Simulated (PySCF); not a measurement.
# CH10GeOSSi2: a tour of settings, part 2 of 2

PySCF 2.14.0. Atoms count from 0. Earlier steps stand in the parts before.

### 6 Spin-spin couplings: B97-D/def2-SVP

What the job is given:

```
{"job": {"kind": "j", "xc": "B97-D", "basis": "def2-SVP", "scf": {"level_shift": 0.1}}, "charge": 0, "multiplicity": 1}
C     -3.281268    -0.034379     0.489131
S     -2.554322    -1.707248     0.366206
Ge    -0.417384    -1.185575     0.689870
Si     0.412696     0.447887    -0.798210
O      1.940785     0.775964    -0.407171
Si     3.283151     0.660314     0.501592
H     -4.352536    -0.157173     0.372227
H     -3.064694     0.392980     1.464125
H     -2.893161     0.600624    -0.302664
H      0.243737    -2.551105     0.656778
H     -0.302488    -0.830301     2.176768
H      0.435510    -0.034833    -2.177397
H     -0.307126     1.718809    -0.676160
H      4.085525    -0.403932    -0.094634
H      3.889994     1.982269     0.395442
H      2.873982     0.334641     1.867652
```

With the program's defaults for keys left out, this is: B97-D/def2-SVP indirect spin-spin coupling, non-relativistic, gas phase.

Output:

```text
final grid: 124776 points
cycle   1  E = -3173.7278855025  dE = -2.312e-01  |g| = 9.010e-01  |ddm| = 3.880e+00
cycle   2  E = -3173.3694447692  dE =  3.584e-01  |g| = 1.629e+00  |ddm| = 2.182e+00
cycle   3  E = -3173.8806076845  dE = -5.112e-01  |g| = 1.926e-01  |ddm| = 1.221e+00
cycle   4  E = -3173.8906458675  dE = -1.004e-02  |g| = 6.382e-02  |ddm| = 3.382e-01
cycle   5  E = -3173.8916677626  dE = -1.022e-03  |g| = 1.648e-02  |ddm| = 7.441e-02
cycle   6  E = -3173.8917445751  dE = -7.681e-05  |g| = 5.542e-03  |ddm| = 2.238e-02
cycle   7  E = -3173.8917489298  dE = -4.355e-06  |g| = 1.915e-03  |ddm| = 5.008e-03
cycle   8  E = -3173.8917497125  dE = -7.827e-07  |g| = 3.958e-04  |ddm| = 1.842e-03
cycle   9  E = -3173.8917497494  dE = -3.695e-08  |g| = 8.042e-05  |ddm| = 4.837e-04
cycle  10  E = -3173.8917497513  dE = -1.919e-09  |g| = 2.029e-05  |ddm| = 1.314e-04
cycle  11  E = -3173.8917497514  dE = -8.004e-11  |g| = 1.074e-05  |ddm| = 3.576e-05
level shift removed, Fock matrix diagonalised once more
converged SCF energy = -3173.8917497514

Indirect spin-spin couplings (Hz)
  i      j    bonds     total        FC       PSO       DSO        SD
  0 C    1 S    1    -11.321   -13.195     1.828     0.046         -
  0 C    3 Si   3     -3.354    -3.375     0.033    -0.020     0.008
  0 C    6 H    1    180.400   179.078     0.552     0.770         -
  0 C    7 H    1    176.460   175.088     0.532     0.841         -
  0 C    8 H    1    176.492   175.083     0.548     0.861         -
  0 C    9 H    3      9.674    10.265     0.118    -0.709         -
  0 C   10 H    3      1.468     1.467     0.019    -0.018         -
  0 C   11 H    4      0.236     0.280     0.017    -0.061         -
  0 C   12 H    4      0.976     0.816    -0.075     0.234         -
  1 S    3 Si   2     -0.311    -0.670     0.305     0.010     0.045
  1 S    6 H    2      3.710     3.188     0.530    -0.007         -
  1 S    7 H    2      0.391     0.061     0.337    -0.006         -
  1 S    8 H    2      0.243    -0.043     0.289    -0.003         -
  1 S    9 H    2      5.614     5.548     0.145    -0.080         -
  1 S   10 H    2      1.519     1.505     0.123    -0.109         -
  1 S   11 H    3     -0.055    -0.004    -0.027    -0.023         -
  1 S   12 H    3      0.009     0.012     0.025    -0.028         -
  3 Si   4 O    1      0.139     4.473    -4.598     0.088     0.177
  3 Si   5 Si   2     -1.211    -1.226    -0.106    -0.047     0.169
  3 Si   7 H    4     -0.376    -0.398     0.008    -0.017     0.031
  3 Si   8 H    4     -1.350    -1.152     0.062    -0.298     0.038
  3 Si   9 H    2     -9.398    -9.696    -0.042     0.389    -0.049
  3 Si  10 H    2    -17.745   -17.997    -0.054     0.348    -0.041
  3 Si  11 H    1   -221.636  -221.795     1.109    -0.499    -0.450
  3 Si  12 H    1   -210.846  -210.977     1.053    -0.510    -0.413
  3 Si  13 H    3     -0.620    -0.623    -0.113     0.155    -0.040
  3 Si  14 H    3     -3.116    -3.117    -0.156     0.226    -0.069
  3 Si  15 H    3     -0.355    -0.331    -0.080     0.069    -0.013
  4 O    5 Si   1      5.573     9.293    -4.089     0.068     0.300
  4 O    9 H    3      0.371     0.325    -0.020     0.066         -
  4 O   10 H    3      0.419     0.407    -0.013     0.024         -
  4 O   11 H    2     -9.092    -9.072    -0.059     0.039         -
  4 O   12 H    2     -8.619    -8.596    -0.051     0.028         -
  4 O   13 H    2     -7.305    -7.344    -0.027     0.067         -
  4 O   14 H    2    -10.273   -10.304    -0.014     0.045         -
  4 O   15 H    2     -4.534    -4.585    -0.026     0.076         -
  5 Si   9 H    4     -0.299    -0.314    -0.009     0.005     0.020
  5 Si  10 H    4     -0.628    -0.588    -0.003    -0.052     0.015
  5 Si  11 H    3     -1.841    -1.879    -0.143     0.234    -0.053
  5 Si  12 H    3     -1.399    -1.436    -0.131     0.214    -0.046
  5 Si  13 H    1   -217.022  -217.234     0.945    -0.287    -0.445
  5 Si  14 H    1   -222.988  -223.241     0.989    -0.277    -0.458
  5 Si  15 H    1   -207.473  -207.607     0.857    -0.311    -0.413
  6 H    7 H    2     -8.839    -8.837     2.272    -2.273         -
  6 H    8 H    2     -8.878    -8.904     2.259    -2.233         -
  6 H    9 H    4      1.347     2.816     0.687    -2.156         -
  6 H   10 H    4     -0.763    -0.243     0.610    -1.130         -
  6 H   11 H    5     -0.215     0.071     0.352    -0.638         -
  6 H   12 H    5      0.417     0.330     0.373    -0.286         -
  6 H   13 H    7     -0.407     0.009     0.297    -0.713         -
  6 H   14 H    7     -0.317     0.007     0.274    -0.599         -
  6 H   15 H    7     -0.286     0.032     0.273    -0.590         -
  7 H    8 H    2     -5.986    -6.170     2.229    -2.045         -
  7 H    9 H    4     -2.080     0.059     0.488    -2.627         -
  7 H   10 H    4      1.876     0.815    -0.569     1.631         -
  7 H   11 H    5     -0.432     0.090     0.323    -0.845         -
  7 H   12 H    5      0.623     0.036    -0.215     0.802         -
  7 H   13 H    7     -0.439     0.001     0.181    -0.621         -
  7 H   14 H    7     -0.232     0.006     0.093    -0.330         -
  8 H    9 H    4     -2.224    -0.050     0.510    -2.683         -
  8 H   10 H    4     -0.288     0.306     0.277    -0.870         -
  8 H   11 H    5      0.333     0.077    -0.333     0.589         -
  8 H   12 H    5      2.121     0.798    -1.031     2.354         -
  8 H   13 H    7     -0.418     0.004     0.154    -0.577         -
  8 H   14 H    7     -0.246     0.002     0.085    -0.334         -
  8 H   15 H    7     -0.251     0.001     0.060    -0.312         -
  9 H   10 H    2     -3.078    -1.039     0.506    -2.544         -
  9 H   11 H    3     -1.234    -0.746     0.135    -0.623         -
  9 H   12 H    3      6.314     8.760     0.563    -3.008         -
  9 H   13 H    5      0.613     0.168    -0.121     0.566         -
  9 H   14 H    5     -0.406     0.293     0.312    -1.010         -
  9 H   15 H    5      0.644     0.354    -0.126     0.417         -
 10 H   11 H    3      7.354     9.726     0.559    -2.931         -
 10 H   12 H    3     -1.718    -1.173     0.136    -0.681         -
 10 H   13 H    5     -0.215     0.059     0.139    -0.413         -
 10 H   15 H    5      2.915     1.571    -0.511     1.855         -
 11 H   12 H    2      6.980     8.194     0.447    -1.662         -
 11 H   14 H    4     -0.622    -0.048     0.454    -1.028         -
 11 H   15 H    4     -0.653     0.199     0.507    -1.359         -
 12 H   13 H    4     -0.361     0.529     0.568    -1.458         -
 12 H   14 H    4     -0.165    -0.027     0.210    -0.348         -
 12 H   15 H    4     -0.434    -0.138     0.246    -0.542         -
 13 H   14 H    2      7.987     9.736     0.596    -2.346         -
 13 H   15 H    2      8.264     9.785     0.540    -2.060         -
 14 H   15 H    2      6.930     8.552     0.558    -2.180         -
```

Wall time 59 s (1 thread of Arm Neoverse N1, shared host); peak memory 0.69 GiB.

This basis has no tight s functions, so the Fermi-contact terms are rough.

Beyond four bonds or across contacts, the largest of 1 Hz or more: H10–H15 2.9 Hz, H8–H12 2.1 Hz.

Couplings of 1 Hz or more over one to four bonds, nine at most for each number, with means over like pairs (isotopes 13C, 1H, 17O, 33S, 29Si):

| pair | bonds | J (Hz) | Fermi contact (Hz) | dihedral (°) |
| --- | --- | --- | --- | --- |
| Si3–H11 | 1 | -216.2 | -216.4 | – |
| Si5–H13 | 1 | -215.8 | -216.0 | – |
| C0–H6 | 1 | 177.8 | 176.4 | – |
| C0–S1 | 1 | -11.3 | -13.2 | – |
| O4–Si5 | 1 | 5.6 | 9.3 | – |
| Si3–H9 | 2 | -13.6 | -13.8 | – |
| O4–H11 | 2 | -8.9 | -8.8 | – |
| H6–H7 | 2 | -7.9 | -8.0 | – |
| H13–H14 | 2 | 7.7 | 9.4 | – |
| O4–H13 | 2 | -7.4 | -7.4 | – |
| H11–H12 | 2 | 7.0 | 8.2 | – |
| S1–H9 | 2 | 3.6 | 3.5 | – |
| H9–H10 | 2 | -3.1 | -1.0 | – |
| S1–H6 | 2 | 1.4 | 1.1 | – |
| H9–H12 | 3 | 6.8 | 9.2 | 180 |
| C0–H9 | 3 | 5.6 | 5.9 | – |
| C0–Si3 | 3 | -3.4 | -3.4 | -55 |
| Si5–H11 | 3 | -1.6 | -1.7 | -125 |
| H9–H11 | 3 | -1.5 | -1.0 | 53 |
| Si3–H13 | 3 | -1.4 | -1.4 | – |

Where two rows join the same classes of atoms, they are different kinds of pair (such as cis and trans), each a mean over its own pairs alone.

Means hide unlike values in this fixed geometry: Si3–H9 from -17.7 to -9.4 Hz; O4–H13 from -10.3 to -4.5 Hz; S1–H9 from 1.5 to 5.6 Hz. They hold only if the pairs exchange fast.

The spin-dipole term was solved for some atoms only; pairs without it lack that part.

The response was solved for the nuclei of C, H, Si alone, so couplings that need other nuclei can be missing.

Quadrupole couplings from the field gradients of the same density:

| atom | isotope | eQq/h (MHz) | η |
| --- | --- | --- | --- |
| Ge2 | 73Ge | -40.2 | 0.59 |
| S1 | 33S | 36.9 | 0.60 |
| O4 | 17O | -6.014 | 0.18 |

Joined with the shifts from before (PBE0/pcSseg-1, unscaled), the couplings predict the line list below for 600 MHz.

1H NMR δ 5.74 (t, J = 1.3 Hz, 2H), 5.01 (s, 3H), 4.81 (t, J = 1.3 Hz, 2H), 2.03 (s, 3H). The letters are first-order; like nuclei with unlike couplings give more lines.

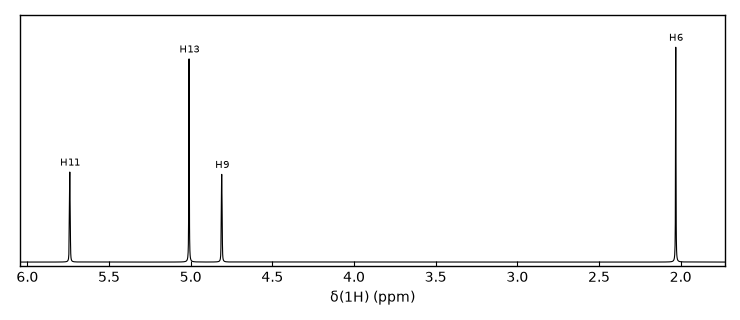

Simulated proton spectrum at 600 MHz, by exact diagonalisation of each spin system; lines 1.2 Hz wide, exchangeable protons uncoupled.

### 7 Side by side: NMR shifts

Shifts (ppm) of some atoms, chosen among heavy atoms and hydrogens apart, means over like atoms, with basis size and wall time:

| run | C0 | H11 | H13 | H9 | Si3 | Si5 | O4 | functions | time |
| --- | --- | --- | --- | --- | --- | --- | --- | --- | --- |
| PBE0/pcSseg-1 in benzene | 17.0 | 5.74 | 5.01 | 4.81 | -33.3 | -38.9 | -4.1 | 197 | 59 s |
| PBE0/pcSseg-1 | 16.9 | 5.75 | 5.03 | 4.82 | -33.4 | -39.2 | -8.8 | 197 | 55 s |
| LDA/aug-cc-pVDZ | 18.5 | 6.45 | 5.71 | 5.65 | -20.0 | -28.9 | 1.6 | 253 | 93 s |

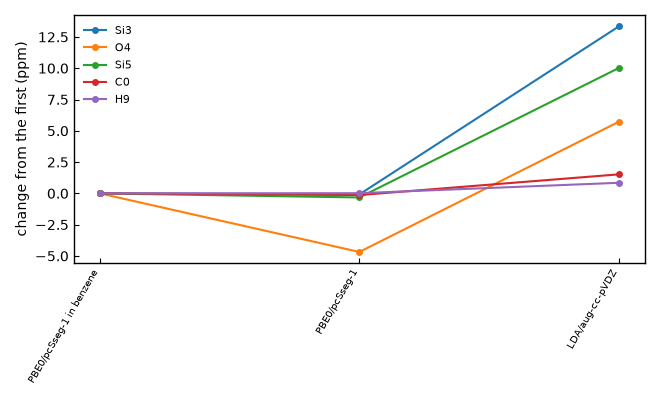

How five of the tabulated atoms move from run to run.

### 8 Summary of results

The summary covers parts 1 to 2.

```
                                                                       quantity                                               value
                                13C shifts against TMS (PBE0/pcSseg-1, benzene)                                            17.0 ppm
1H shifts against TMS (PBE0/pcSseg-1, benzene, means over atoms taken as alike)                          5.74, 5.01, 4.81, 2.03 ppm
                               29Si shifts against TMS (PBE0/pcSseg-1, benzene)                                    -33.3, -38.9 ppm
                                17O shifts against H2O (PBE0/pcSseg-1, benzene)                                            -4.1 ppm
                                   shieldings of S, Ge (PBE0/pcSseg-1, benzene)                            S1 731.1, Ge2 1529.0 ppm
                                                  lowest singlet (PBE0/cc-pVDZ)                         4.54 eV (273 nm), f = 0.004
                                       brightest single state of those computed                         state 2, 5.69 eV, f = 0.017
                                 largest coupling of the table (B97-D/def2-SVP)  1J(Si,H) Si3–H11, -216.2 Hz (mean over like pairs)
                                                      range of the shift of Si3                                  -33.4 to -20.0 ppm
```

**Reading.** Single values in the summary come from the first sound run of each kind (PBE0/pcSseg-1; PBE0/cc-pVDZ; B97-D/def2-SVP), which need not be the best level. At PBE0/pcSseg-1: The widest tensor belongs to S1: span 333 ppm, with a paramagnetic part of -327 ppm. The first singlet state (HOMO→LUMO 0.96) lies at 4.54 eV and is weak; of the 3 states computed, the strongest absorption comes from state 2 at 5.69 eV. Of the pairs tabulated at B97-D/def2-SVP, Si3–H11 (mean over like pairs) couples most strongly (-216.2 Hz; Fermi contact -216.4 Hz). Couplings across rotatable bonds belong to this one conformer; where others are populated, the observed values are averages, and the simulated multiplets take (2 J gauche + J anti)/3 across rotating chain bonds. Among the atoms with a shift in every run: Across the 3 runs the shift of Si3 moves most, between -33.4 (PBE0/pcSseg-1) and -20.0 ppm (LDA/aug-cc-pVDZ). Each shift counts from a reference computed in the same medium, and that reference moves with the solvent too, so shifts and shieldings show the solvent's effect differently. Spin-orbit coupling is left out, which matters for shieldings and couplings at and beside the heavy atoms. Couplings from bases without tight functions are rough.
